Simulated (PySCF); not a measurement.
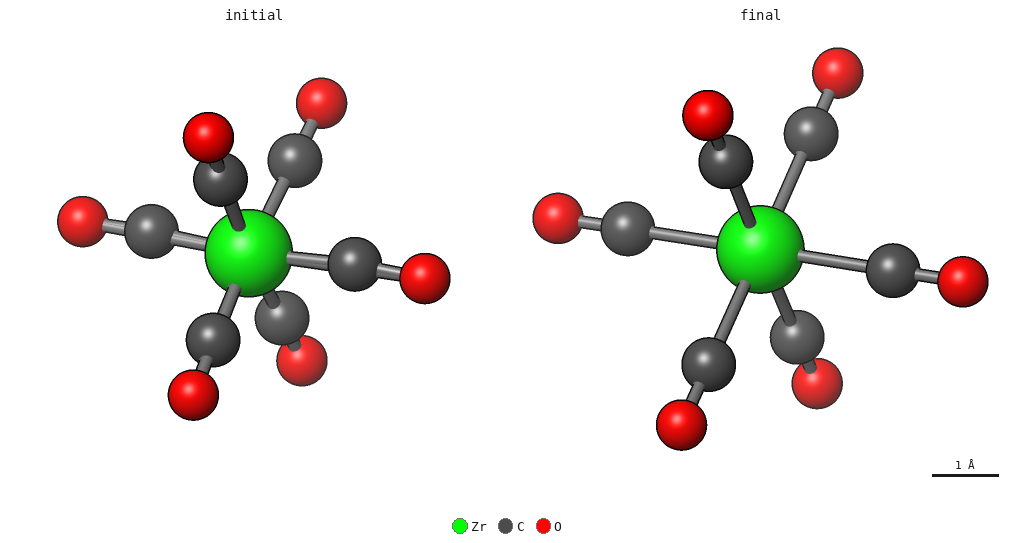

The structure of ZrC6O6 (charge −2) before (left) and after (right) a relaxation, at one scale.

The picture is a ball-and-stick view, seen from a free direction.

The start comes from GFN2-xTB. Its atoms were then displaced at random by about 0.03 Å.

Method: PBE0-D3(BJ)/def2-SVP geometry optimisation, gas phase (PySCF). 

Q: Describe what moved and what it gained.

A: The largest move after the best rigid fit is that of an O atom, 0.60 Å. Largest moves by element: O 0.60 Å, C 0.53 Å, Zr 0.09 Å. Near-neighbour distances that change, for instance: O–Zr 2.742 → 3.400 Å, O–Zr 2.811 → 3.398 Å, C–Zr 1.660 → 2.228 Å, O–Zr 2.892 → 3.399 Å. Bond angles that change, for instance: Zr–C–O 172.2° → 179.8°, C–Zr–C 173.6° → 179.7°, C–Zr–C 84.8° → 90.2°. The energy falls by 2089.2 kJ/mol in 23 geometry steps.

Limits of the set-up: the basis has no diffuse functions, which an anion needs.

The PBE0-D3(BJ)/def2-SVP geometry optimisation behind this (13 atoms in its input) took 22 min of wall time on one thread of AMD EPYC, with a peak memory of 1.2 GiB. The host was shared, so the time is rough.
